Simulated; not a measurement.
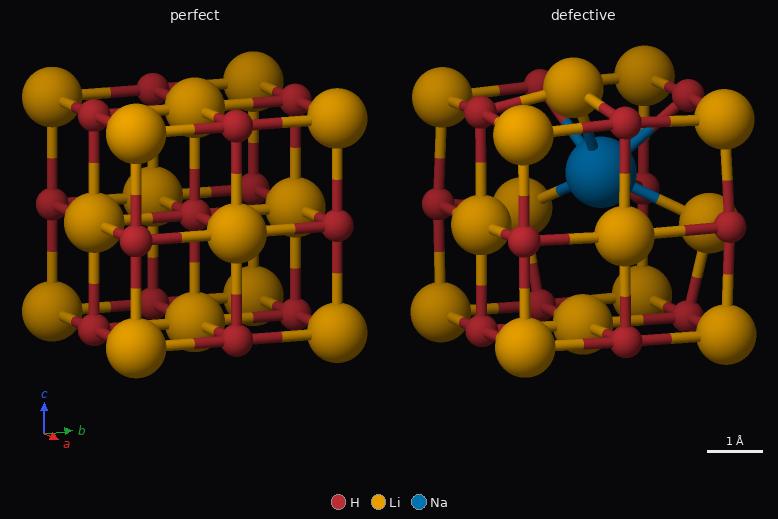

Left: perfect LiH. Right: the same region with one point defect, after relaxing the atoms in a supercell of 64 sites. A ball-and-stick model of the atoms within 3.8 Å of one point, seen slightly off an axis.

Theory: DFT, PBEsol, PAW, plane waves. Settings: plane-wave cutoff 420 eV; k-point mesh 1 × 1 × 1; mesh shifted by (0.25, 0.25, 0.25); no spin polarisation. Fermi-Dirac smearing of 0.01 eV. The axes drawn are those of the host's conventional cell.

### What kind of defect was made?

A hydrogen atom is replaced by sodium.

The charge state of the cell is 0.

### How does the lattice respond?

In the host the H atom has 6 Li at 1.99 Å; the Na atom ends with 3 H at 2.13 to 2.17 Å, 3 Li at 2.17 to 2.19 Å. Of the host's atoms, a lithium atom moves furthest from its site, by 0.63 Å. The Na atom itself moves 1.03 Å from where it was put.

Limits of the set-up: the periodic images lie only 8.0 Å apart, so the values are limited by the cell's size.

The PBEsol relaxation behind this (64 atoms in its input) took 11 s of wall time on one NVIDIA H100 GPU, with 2 threads of AMD EPYC 7R13. The machine was shared, so the time is rough. The program was a development build.
